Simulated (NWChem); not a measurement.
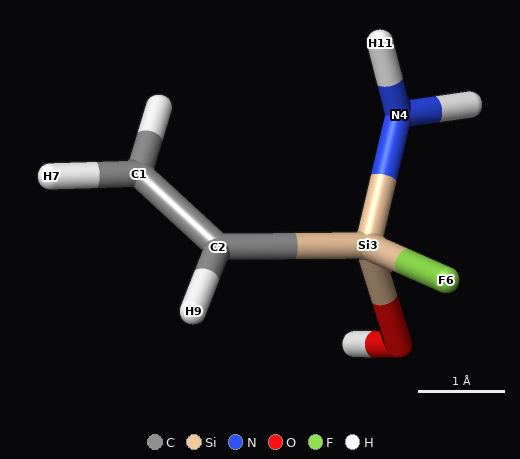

*The input geometry (stick view, seen at a tilt; atoms are numbered from 1 in the order of the input).*

## C$_{2}$H$_{6}$FNOSi: energy and gradient calculation

C$_{2}$H$_{6}$FNOSi, computed with MP2/6-31G, RHF (NWChem 7.3.0).

The geometry comes from this level: PBE0-D4/def2-TZVP.

Input
```
START c2h6fnosi
TITLE "C2H6FNOSi"
memory 2200 mb
GEOMETRY noautosym nocenter noautoz
  C     -0.233200     1.783400    -0.671000
  C     -0.713500     1.005800     0.296800
  Si    -0.131200    -0.721300     0.596100
  N      1.406100    -0.924200    -0.100100
  O     -1.132100    -1.888600     0.038000
  F     -0.166900    -0.955100     2.174100
  H     -0.596500     2.793900    -0.837000
  H      0.547700     1.436800    -1.342200
  H     -1.499300     1.406400     0.935400
  H      1.776100    -1.851900    -0.233000
  H      2.141700    -0.259700     0.077600
  H     -1.321800    -1.880700    -0.900800
END
BASIS spherical bse
  C library 6-31G
  Si library 6-31G
  N library 6-31G
  O library 6-31G
  F library 6-31G
  H library 6-31G
END
SCF
  thresh 1e-08
  maxiter 80
  print low
END
MP2
  freeze core 10
  tight
END
TASK mp2 gradient
```

Hardware: 1 thread of Intel Xeon @ 2.50GHz (Skylake/Cascade Lake), 16 GiB of memory available, shared host.

Command:
```bash
nwchem c2h6fnosi.nw > c2h6fnosi.out
```

Log
```
Northwest Computational Chemistry Package (NWChem) 7.3.0
             --------------------------------------------------------

           Job information
           ---------------

    nwchem branch   = 7.3.0
    use scalapack   = T
    input           = c2h6fnosi.nw
    prefix          = c2h6fnosi.
    data base       = ./c2h6fnosi.db
    status          = startup
    nproc           =        1

           Memory information
           ------------------

    heap     =     72089598 doubles =      550.0 Mbytes
    stack    =     72089595 doubles =      550.0 Mbytes
    global   =    144179200 doubles =     1100.0 Mbytes (distinct from heap & stack)
    total    =    288358393 doubles =     2200.0 Mbytes
    verify   = yes
    hardfail = no

           Directory information
           ---------------------

  0 permanent = .
  0 scratch   = .

                                NWChem Input Module
                                -------------------

                                     C2H6FNOSi
                                     ---------

 Scaling coordinates for geometry "geometry" by  1.889725989
 (inverse scale =  0.529177249)

                             Geometry "geometry" -> ""
                             -------------------------

 Output coordinates in angstroms (scale by  1.889725989 to convert to a.u.)

  No.       Tag          Charge          X              Y              Z
 ---- ---------------- ---------- -------------- -------------- --------------
    1 C                    6.0000    -0.23320000     1.78340000    -0.67100000
    2 C                    6.0000    -0.71350000     1.00580000     0.29680000
    3 Si                  14.0000    -0.13120000    -0.72130000     0.59610000
    4 N                    7.0000     1.40610000    -0.92420000    -0.10010000
    5 O                    8.0000    -1.13210000    -1.88860000     0.03800000
    6 F                    9.0000    -0.16690000    -0.95510000     2.17410000
    7 H                    1.0000    -0.59650000     2.79390000    -0.83700000
    8 H                    1.0000     0.54770000     1.43680000    -1.34220000
    9 H                    1.0000    -1.49930000     1.40640000     0.93540000
   10 H                    1.0000     1.77610000    -1.85190000    -0.23300000
   11 H                    1.0000     2.14170000    -0.25970000     0.07760000
   12 H                    1.0000    -1.32180000    -1.88070000    -0.90080000

      Atomic Mass
      -----------

      C                 12.000000
      Si                27.976930
      N                 14.003070
      O                 15.994910
      F                 18.998400
      H                  1.007825

 Effective nuclear repulsion energy (a.u.)     316.2640321909

            Nuclear Dipole moment (a.u.)
            ----------------------------
        X                 Y               Z
 ---------------- ---------------- ----------------
   -13.5782481457   -41.3704482598    43.4077618481

            XYZ format geometry
            -------------------
    12
 geometry
 C                    -0.23320000     1.78340000    -0.67100000
 C                    -0.71350000     1.00580000     0.29680000
 Si                   -0.13120000    -0.72130000     0.59610000
 N                     1.40610000    -0.92420000    -0.10010000
 O                    -1.13210000    -1.88860000     0.03800000
 F                    -0.16690000    -0.95510000     2.17410000
 H                    -0.59650000     2.79390000    -0.83700000
 H                     0.54770000     1.43680000    -1.34220000
 H                    -1.49930000     1.40640000     0.93540000
 H                     1.77610000    -1.85190000    -0.23300000
 H                     2.14170000    -0.25970000     0.07760000
 H                    -1.32180000    -1.88070000    -0.90080000

 ==============================================================================
                                internuclear distances
 ------------------------------------------------------------------------------
       center one      |      center two      | atomic units |  angstroms
 ------------------------------------------------------------------------------
    2 C                |   1 C                |     2.51553  |     1.33116
    3 Si               |   2 C                |     3.49038  |     1.84703
    4 N                |   3 Si               |     3.21206  |     1.69975
    5 O                |   3 Si               |     3.09123  |     1.63581
    6 F                |   3 Si               |     3.01530  |     1.59563
    7 H                |   1 C                |     2.05334  |     1.08658
    8 H                |   1 C                |     2.05316  |     1.08648
    9 H                |   2 C                |     2.05778  |     1.08893
   10 H                |   4 N                |     1.90402  |     1.00757
   11 H                |   4 N                |     1.90314  |     1.00710
   12 H                |   5 O                |     1.80999  |     0.95781
 ------------------------------------------------------------------------------
                         number of included internuclear distances:         11
 ==============================================================================

 ==============================================================================
                                 internuclear angles
 ------------------------------------------------------------------------------
        center 1       |       center 2       |       center 3       |  degrees
 ------------------------------------------------------------------------------
    2 C                |   1 C                |   7 H                |   122.25
    2 C                |   1 C                |   8 H                |   121.47
    7 H                |   1 C                |   8 H                |   116.27
    1 C                |   2 C                |   3 Si               |   123.39
    1 C                |   2 C                |   9 H                |   118.15
    3 Si               |   2 C                |   9 H                |   118.45
    2 C                |   3 Si               |   4 N                |   109.29
    2 C                |   3 Si               |   5 O                |   114.78
    2 C                |   3 Si               |   6 F                |   106.87
    4 N                |   3 Si               |   5 O                |   109.18
    4 N                |   3 Si               |   6 F                |   114.07
    5 O                |   3 Si               |   6 F                |   102.66
    3 Si               |   4 N                |  10 H                |   119.74
    3 Si               |   4 N                |  11 H                |   120.64
   10 H                |   4 N                |  11 H                |   111.26
    3 Si               |   5 O                |  12 H                |   116.72
 ------------------------------------------------------------------------------
                            number of included internuclear angles:         16
 ==============================================================================

                      Basis "ao basis" -> "" (spherical)
                      -----
  [basis functions not shown]

 Summary of "ao basis" -> "" (spherical)
 ------------------------------------------------------------------------------
       Tag                 Description            Shells   Functions and Types
 ---------------- ------------------------------  ------  ---------------------
 C                           6-31G                   5        9   3s2p
 Si                          6-31G                   7       13   4s3p
 N                           6-31G                   5        9   3s2p
 O                           6-31G                   5        9   3s2p
 F                           6-31G                   5        9   3s2p
 H                           6-31G                   2        2   2s

                                 NWChem SCF Module
                                 -----------------

                                     C2H6FNOSi

  ao basis        = "ao basis"
  functions       =    70
  atoms           =    12
  closed shells   =    28
  open shells     =     0
  charge          =   0.00
  wavefunction    = RHF
  input vectors   = atomic
  output vectors  = ./c2h6fnosi.movecs
  use symmetry    = F
  symmetry adapt  = F

 Forming initial guess at       0.0s

 Starting SCF solution at       0.6s

       Final RHF  results
       ------------------

         Total SCF energy =   -596.856791100924
      One-electron energy =  -1452.852792696501
      Two-electron energy =    539.731969404689
 Nuclear repulsion energy =    316.264032190888

        Time for solution =     17.3s

                   NWChem MP2 Semi-direct Energy/Gradient Module
                   ---------------------------------------------

                                     C2H6FNOSi

  Basis functions       =     70
  Molecular orbitals    =     70
  Frozen core           =     10
  Frozen virtuals       =      0
  Active alpha occupied =     18
  Active beta occupied  =     18
  Active alpha virtual  =     42
  Active beta virtual   =     42
  Use MO symmetry       = F
  Use skeleton AO sym   = F

  AO/Fock/Back tols     =   1.0D-11  1.0D-11  1.0D-11

 GA uses MA = F    GA memory limited = T

 Available:
  local mem=  1.26D+08
 global mem=  1.44D+08
 local disk=  0.00D+00
   1 passes of  18:        3145728                     136188                  10720856.
   1 passes of  18: M    126152981           G      144154144           F     123007253.

 Semi-direct pass number   1 of   1  for RHF alpha+beta  at       17.9s
 Done moints_semi at       21.0s
 Done maket at       21.2s
 Done pijab at       21.2s
 Done wijab at       21.2s
 Done lai at       21.3s
 Done nonsep at       28.3s
 Done multipass loop at       28.3s

          -------------------------------------------
          SCF energy                -596.856791100924
          Correlation energy          -0.576223089922
          Singlet pairs               -0.363823644428
          Triplet pairs               -0.212399445494
          Total MP2 energy          -597.433014190845
          -------------------------------------------

          ---------------------------------------------------
                    Spin Component Scaled (SCS) MP2
          Same spin pairs                     -0.141599630329
          Same spin scaling factor             0.333333333333
          Opposite spin pairs                 -0.434623459592
          Opposite spin scaling fact.          1.200000000000
          SCS-MP2 correlation energy          -0.568748028287
          Total SCS-MP2 energy              -597.425539129211
          ---------------------------------------------------

 Start laifock at       28.3s
 Done laifock at       29.4s
                                NWChem CPHF Module
                                ------------------

    scftype = RHF
    nclosed =   28
      nopen =    0
  variables =     1176
  tolerance =   1.0D-06
  max. iter =  100

 SCF residual:    6.3903568924367023E-009

            ----- linear solve (tol: 1.0E-06 prod-acc: 3.7E-14) -----

               iter nbas    rnorm     rnorm-scal   ratio     time
               ---- ---- ----------- ----------- --------- -------
                  1    1  4.6762E-02  3.7201E-01    0.0000    31.5
                  2    2  8.6585E-03  6.8882E-02    0.1852    32.5
                  3    3  2.6056E-03  2.0729E-02    0.3009    33.5
                  4    4  8.4479E-04  6.7207E-03    0.3242    34.5
                  5    5  2.6741E-04  2.1274E-03    0.3165    35.5
                  6    6  9.7958E-05  7.7930E-04    0.3663    36.4
                  7    7  3.1654E-05  2.5182E-04    0.3231    37.4
                  8    8  8.6433E-06  6.8762E-05    0.2731    38.3
                  9    9  3.2008E-06  2.5464E-05    0.3703    39.1
                 10   10  5.6261E-07  4.4758E-06    0.1758    39.9
                 11   11  9.8631E-08  7.8465E-07    0.1753    40.7

 CPHF converged to   7.8D-07 in   11 iters

 Start make_tot_dens at       40.7s
 Done make_tot_dens at       40.7s
                Dipole Moments (a.u.)
                --------------
         Nuclear       SCF       SCF+MP2
       ----------- ----------- -----------
 X     -13.578248    0.707742    0.667932
 Y     -41.370448    0.822826    0.674577
 Z      43.407762   -1.402016   -1.288167

 MP2 RHF      natural orbital occupation numbers

              1
    1    2.0000
    2    2.0000
    3    2.0000
    4    2.0000
    5    2.0000
    6    2.0000
    7    2.0000
    8    2.0000
    9    2.0000
   10    2.0000
   11    1.9920
   12    1.9899
   13    1.9886
   14    1.9873
   15    1.9838
   16    1.9827
   17    1.9817
   18    1.9805
   19    1.9797
   20    1.9790
   21    1.9783
   22    1.9762
   23    1.9748
   24    1.9742
   25    1.9734
   26    1.9721
   27    1.9698
   28    1.9467
   29    0.0458
   30    0.0313
   31    0.0273
   32    0.0258
   33    0.0234
   34    0.0199
   35    0.0188
   36    0.0186
   37    0.0176
   38    0.0171
   39    0.0154
   40    0.0149
   41    0.0146
   42    0.0135
   43    0.0134
   44    0.0101
   45    0.0093
   46    0.0082
   47    0.0064
   48    0.0056
   49    0.0055
   50    0.0037
   51    0.0033
   52    0.0030
   53    0.0028
   54    0.0023
   55    0.0022
   56    0.0020
   57    0.0016
   58    0.0015
   59    0.0014
   60    0.0011
   61    0.0007
   62    0.0005
   63    0.0004
   64    0.0003
   65    0.0002
   66    0.0002
   67    0.0002
   68   -0.0000
   69   -0.0002
   70   -0.0003

  MP2 natural orbitals output to ./c2h6fnosi.mp2nos

                         mp2 ENERGY GRADIENTS

    atom               coordinates                        gradient
                 x          y          z           x          y          z
   1 C      -0.440684   3.370137  -1.268006   -0.009743  -0.015965   0.020857
   2 C      -1.348319   1.900686   0.560871    0.013860   0.000321  -0.019404
   3 Si     -0.247932  -1.363059   1.126466   -0.009444  -0.043602   0.028232
   4 N       2.657144  -1.746485  -0.189162   -0.027736   0.006306   0.003084
   5 O      -2.139359  -3.568937   0.071810    0.027687   0.034894   0.016470
   6 F      -0.315395  -1.804877   4.108453    0.001022   0.010458  -0.075223
   7 H      -1.127222   5.279705  -1.581701    0.000071  -0.002967   0.001499
   8 H       1.035003   2.715158  -2.536390   -0.002562  -0.000325   0.002750
   9 H      -2.833266   2.657711   1.767650    0.002238   0.000968  -0.002542
  10 H       3.356342  -3.499584  -0.440306   -0.002201   0.005870   0.005492
  11 H       4.047226  -0.490762   0.146643   -0.004111  -0.006363   0.004051
  12 H      -2.497840  -3.554008  -1.702265    0.010919   0.010405   0.014733

                 ----------------------------------------
                 |  Time  |  1-e(secs)   |  2-e(secs)   |
                 ----------------------------------------
                 |  CPU   |       0.01   |       7.02   |
                 ----------------------------------------
                 |  WALL  |       0.01   |       7.02   |
                 ----------------------------------------
 -----------------------
 Task  times  cpu:       48.8s     wall:       48.8s
 Total times  cpu:       48.8s     wall:       48.8s
```

Key numbers

- outcome: converged
- total energy: −597.433014 hartree
- SCF energy: −596.856791 hartree
- correlation energy: −0.576223 hartree
- basis functions: 70
- largest force: 3.906 eV/Å
- wall time: 50 s
- peak memory: 0.2 GiB
